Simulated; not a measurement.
C4H4HfO2

The calculation's input:

```
crystal:
  periodic: [false, false, false]
  atoms:
    - {symbol: C, position_ang: [0.912302, -2.792198, 1.317853]}
    - {symbol: C, position_ang: [0.734265, -1.643226, 0.927225]}
    - {symbol: C, position_ang: [-1.064404, 0.350233, -1.463439]}
    - {symbol: C, position_ang: [-1.878733, 0.295790, -2.379040]}
    - {symbol: Hf, position_ang: [0.387247, 0.398563, 0.187764]}
    - {symbol: O, position_ang: [-0.349352, 1.439953, 1.607507]}
    - {symbol: O, position_ang: [2.038274, 1.087584, -0.477162]}
    - {symbol: H, position_ang: [1.065772, -3.802392, 1.657771]}
    - {symbol: H, position_ang: [-0.585988, 2.057781, 2.296624]}
    - {symbol: H, position_ang: [2.845482, 1.549635, -0.695141]}
    - {symbol: H, position_ang: [-2.593915, 0.243639, -3.182397]}
basis:
  gaussian:
    orbitals: def2-SVPD
hamiltonian:
  xc: {name: PBE0}
output: {forces: true, orbitals: {seedname: orbitals}}
```

Command:

```sh
dft run input.yaml --threads 2 --pin off --max-ram 6090MiB --events-out events.jsonl --progress --plain --runs-dir runs
```

Geometry: PBE0-D4/def2-SVP; core potentials replace the inner electrons of Hf.

The calculation used an electronic-structure code, isolated molecule in a Gaussian basis; Kohn-Sham density functional theory, functional PBE0.

### What can the converged electron density and electron localisation function tell about the bonding?

C–C (1.23 Å): ρ is about 2.7 e/Å³ halfway; the ELF peaks at about 0.85 between the atoms: a short, multiple covalent bond.
C–Hf (2.20 Å): the density is about 0.64 e/Å³ at the midpoint; the ELF peaks at about 0.95 in the valence shell of C, 0.7 Å from its nucleus, and is about 0.35 at the midpoint.
C–H (1.08 Å): ρ is about 2 e/Å³ halfway; the ELF climbs to about 1 towards the hydrogen, as it does in any bond to H: an ordinary covalent bond to hydrogen.

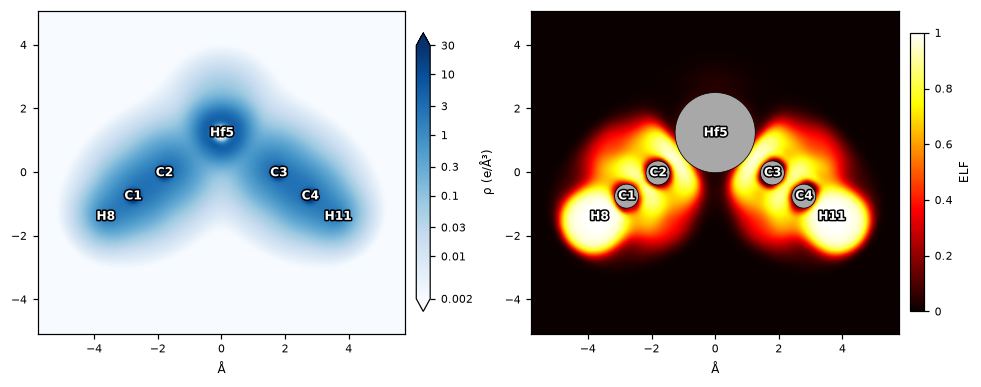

Computed electron density and electron localisation function on the plane of atoms C2, Hf5 and C3, in this order. Grey discs cover the atomic cores in the ELF map. 

Run time: the run behind this (11 atoms in its input) took 7.8 s of wall time on 2 threads of Arm Neoverse V2. The host was shared with other jobs. The program was a development build.
